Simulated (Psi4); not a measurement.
# HF/d-aug-cc-pVTZ (density fitting, sweep point 10) run of [HF2]− (SMILES F[H-]F)

Aim: the vertical ionisation energy of [HF2]− at HF/d-aug-cc-pVTZ (density fitting, sweep point 10), from 2 runs. 

Program for the calculation: Psi4 1.11.

### Step 1. Starting point

[HF2]−: 3 atoms, total charge -1, spin state singlet. SMILES: `F[H-]F`. The shape is that of a PBE0-D4/def2-TZVPD optimisation.

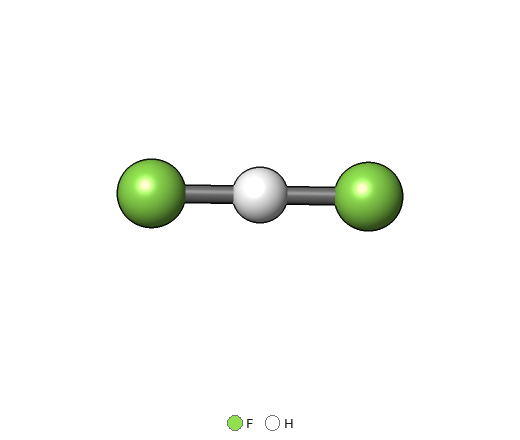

Viewed from a chosen angle; fluorine green, hydrogen white.

### Step 2. The energy at HF/d-aug-cc-pVTZ (density fitting, sweep point 10)

Input file calc.in:

```
memory 1600 mb

molecule {
  -1 1
  F     -1.83908146     0.65082168    -0.92785553
  H      0.00000000     0.00000000     0.00000000
  F      1.83908146    -0.65082168     0.92785553
  units au
  symmetry c1
}

set {
  basis     d-aug-cc-pVTZ
  reference rhf
  puream    true
  scf_type  df
}

e = energy("hf")
```

Run with:

```sh
$ psi4 -n 1 calc.in calc.out
```

calc.out:

```text
Psi4 1.11 release

   => Loading Basis Set <=

    Name: D-AUG-CC-PVTZ
    Role: ORBITAL
    Keyword: BASIS

         ---------------------------------------------------------
                                   SCF
                              RHF Reference
                        1 Threads,   1525 MiB Core
         ---------------------------------------------------------

  ==> Geometry <==

    Molecular point group: c1
    Full point group: D_inf_h

    Geometry (in Bohr), charge = -1, multiplicity = 1:

       Center              X                  Y                   Z               Mass
    ------------   -----------------  -----------------  -----------------  -----------------
         F           -2.160255855269     0.000000000000     0.000000000000    18.998403162730
         H            0.000000000000     0.000000000000     0.000000000000     1.007825032230
         F            2.160255855269    -0.000000000000    -0.000000000000    18.998403162730

  Running in c1 symmetry.

  Rotational constants: A = ************  B =      0.33950  C =      0.33950 [cm^-1]
  Rotational constants: A = ************  B =  10177.88306  C =  10177.88306 [MHz]
  Nuclear repulsion =   27.080125651462279

  Charge       = -1
  Multiplicity = 1
  Electrons    = 20
  Nalpha       = 10
  Nbeta        = 10

  ==> Algorithm <==

  SCF Algorithm Type is DF.
  DIIS enabled.
  MOM disabled.
  Fractional occupation disabled.
  Guess Type is SAD.
  Energy threshold   = 1.00e-06
  Density threshold  = 1.00e-06
  Integral threshold = 1.00e-12

  ==> Primary Basis <==

  Basis Set: D-AUG-CC-PVTZ
    Blend: D-AUG-CC-PVTZ
    Number of shells: 48
    Number of basis functions: 156
    Number of Cartesian functions: 185
    Spherical Harmonics?: true
    Max angular momentum: 3

   => Loading Basis Set <=

    Name: (D-AUG-CC-PVTZ AUX)
    Role: JKFIT
    Keyword: DF_BASIS_SCF

  ==> Integral Setup <==

  DFHelper Memory: AOs need 0.036 GiB; user supplied 1.118 GiB.
  SCF_SUBTYPE=INCORE selected. In-core MEM_DF algorithm will be used.
  Using in-core AOs.

  ==> MemDFJK: Density-Fitted J/K Matrices <==

    J tasked:                   Yes
    K tasked:                   Yes
    wK tasked:                   No
    Memory [MiB]:              1144
    Algorithm:                 Core
    Schwarz Cutoff:           1E-12
    Mask sparsity (%):       0.0575
    Fitting Condition:        1E-10

   => Auxiliary Basis Set <=

  Basis Set: (D-AUG-CC-PVTZ AUX)
    Blend: DEF2-UNIVERSAL-JKFIT
    Number of shells: 56
    Number of basis functions: 172
    Number of Cartesian functions: 206
    Spherical Harmonics?: true
    Max angular momentum: 4

  Minimum eigenvalue in the overlap matrix is 3.0906828490E-05.
  Reciprocal condition number of the overlap matrix is 4.2601512508E-06.
    Using symmetric orthogonalization.

  ==> Pre-Iterations <==

  SCF Guess: Superposition of Atomic Densities via on-the-fly atomic UHF (no occupation information).

   -------------------------
    Irrep   Nso     Nmo
   -------------------------
     A        156     156
   -------------------------
    Total     156     156
   -------------------------

  ==> Iterations <==

                           Total Energy        Delta E     RMS |[F,P]|

   @DF-RHF iter SAD:  -198.60387601088439   -1.98604e+02   0.00000e+00
   @DF-RHF iter   1:  -199.47769995477631   -8.73824e-01   3.52515e-03 DIIS/ADIIS
   @DF-RHF iter   2:  -199.53831651656037   -6.06166e-02   2.60967e-03 DIIS/ADIIS
   @DF-RHF iter   3:  -199.57742257641033   -3.91061e-02   1.18029e-04 DIIS/ADIIS
   @DF-RHF iter   4:  -199.57757789336037   -1.55317e-04   1.94701e-05 DIIS
   @DF-RHF iter   5:  -199.57758496374191   -7.07038e-06   3.79715e-06 DIIS
   @DF-RHF iter   6:  -199.57758522247843   -2.58737e-07   6.51238e-07 DIIS
  Energy and wave function converged.

  ==> Post-Iterations <==

    Orbital Energies [Eh]
    ---------------------

    Doubly Occupied:

       1A    -25.957593     2A    -25.957570     3A     -1.258781
       4A     -1.212505     5A     -0.467545     6A     -0.330841
       7A     -0.330841     8A     -0.304828     9A     -0.304828
      10A     -0.283766

    Virtual:

      11A      0.083435    12A      0.124987    13A      0.137234
      14A      0.137234    15A      0.141210    16A      0.164202
      17A      0.164202    18A      0.184550    19A      0.222564
      20A      0.243690    21A      0.243690    22A      0.245814
      23A      0.266449    24A      0.332363    25A      0.332363
      26A      0.337443    27A      0.353441    28A      0.353441
      29A      0.429770    30A      0.429770    31A      0.437628
      32A      0.470209    33A      0.527249    34A      0.561829
      35A      0.561829    36A      0.572482    37A      0.572482
      38A      0.577230    39A      0.596613    40A      0.596613
      41A      0.640363    42A      0.640363    43A      0.684563
      44A      0.742033    45A      0.742033    46A      0.799737
      47A      0.799737    48A      0.826422    49A      0.857945
      50A      0.940853    51A      0.951968    52A      1.216176
      53A      1.216176    54A      1.238597    55A      1.238597
      56A      1.338421    57A      1.338421    58A      1.385963
      59A      1.385963    60A      1.398360    61A      1.398360
      62A      1.445743    63A      1.450998    64A      1.450998
      65A      1.456736    66A      1.456736    67A      1.464702
      68A      1.464702    69A      1.546398    70A      1.546648
      71A      1.552656    72A      1.552656    73A      1.652523
      74A      1.652523    75A      1.724811    76A      1.724811
      77A      1.759292    78A      1.773020    79A      1.774317
      80A      1.987596    81A      1.987596    82A      2.023368
      83A      2.029694    84A      2.029694    85A      2.456668
      86A      2.456668    87A      2.505007    88A      2.565700
      89A      2.565700    90A      3.328493    91A      3.328493
      92A      3.357635    93A      3.357635    94A      3.400107
      95A      3.452384    96A      3.452384    97A      3.516839
      98A      3.558535    99A      3.566217   100A      3.566217
     101A      3.634940   102A      3.634940   103A      3.759698
     104A      3.759698   105A      3.802121   106A      3.802121
     107A      3.844984   108A      3.844984   109A      3.956229
     110A      3.956229   111A      4.018757   112A      4.174490
     113A      4.265971   114A      4.265971   115A      4.364066
     116A      4.754087   117A      4.754087   118A      4.863488
     119A      5.163252   120A      5.163252   121A      5.498092
     122A      5.709046   123A      5.988823   124A      5.988823
     125A      6.051691   126A      6.051691   127A      6.604890
     128A      6.604890   129A      7.456015   130A      8.434526
     131A      9.529186   132A      9.529186   133A      9.556807
     134A      9.556807   135A      9.588881   136A      9.588881
     137A      9.627897   138A      9.627897   139A      9.708266
     140A      9.708266   141A      9.709914   142A      9.709914
     143A      9.763719   144A      9.763719   145A      9.783976
     146A      9.880443   147A      9.880443   148A      9.900168
     149A      9.900168   150A     10.222723   151A     10.254641
     152A     10.254641   153A     10.642187   154A     10.958859
     155A     16.866699   156A     17.064925

    Final Occupation by Irrep:
              A
    DOCC [    10 ]
    NA   [    10 ]
    NB   [    10 ]

  @DF-RHF Final Energy:  -199.57758522247843

   => Energetics <=

    Nuclear Repulsion Energy =             27.0801256514622786
    One-Electron Energy =                -340.4973990149442216
    Two-Electron Energy =                 113.8396881410035348
    Total Energy =                       -199.5775852224784330

Computation Completed

Properties will be evaluated at   0.000000,   0.000000,   0.000000 [a0]

Properties computed using the SCF density matrix

 Multipole Moments:

 ------------------------------------------------------------------------------------
     Multipole            Electronic (a.u.)      Nuclear  (a.u.)        Total (a.u.)
 ------------------------------------------------------------------------------------

 L = 1.  Multiply by 2.5417464519 to convert [e a0] to [Debye]
 Dipole X            :          0.0000000            0.0000000            0.0000000
 Dipole Y            :          0.0000000            0.0000000            0.0000000
 Dipole Z            :          0.0000000            0.0000000            0.0000000
 Magnitude           :                                                    0.0000000

 ------------------------------------------------------------------------------------

	total time  =          1 seconds =       0.02 minutes

    Psi4 run time: 0:00:01.23
```

Run time: 2.6 s. Hardware: 1 thread of Intel Xeon Platinum 8259CL at 2.50GHz (Skylake/Cascade Lake), shared host; peak memory 0.23 GiB.

(Part 1 of 2 ends here.)
